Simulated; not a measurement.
# STM images of Pb(210)

Constant-current images of Pb(210), simulated with PBE-D3(BJ), 14 × 12 k-points in the plane, at a sample bias of −1.5 V and +1.5 V. Heights count from the topmost atom.

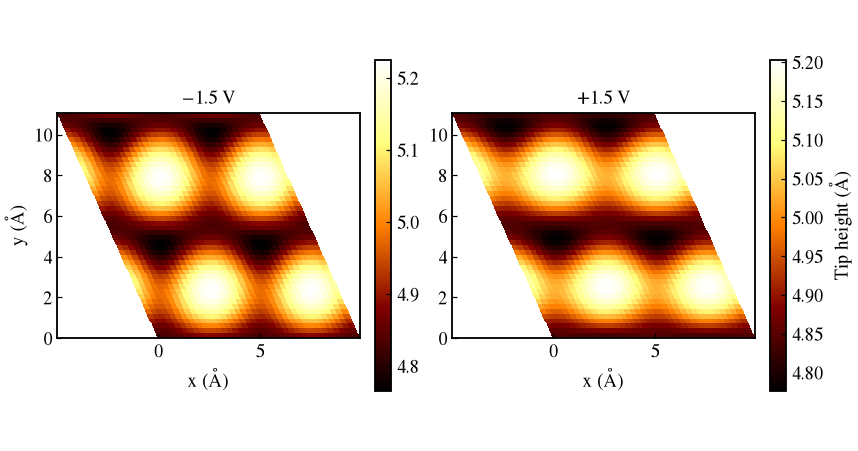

At −1.5 V, where electrons tunnel out of filled states of the sample, the tip stands highest over a Pb atom of the outermost layer, and its height varies by 0.46 Å. At +1.5 V, where electrons tunnel into empty states of the sample, the tip stands highest over a Pb atom of the outermost layer, and its height varies by 0.43 Å. Both polarities show the maximum at the same kind of site. The images rest on the density of states at the tip's centre (Tersoff–Hamann), without a real tip's shape or forces.

The run (SCF and DOS, PBE-D3(BJ), Pb, 9 atoms, k-mesh 14×12×1, cutoff 420 eV) took 3.8 min on 4 threads of Arm Neoverse V1, shared host.
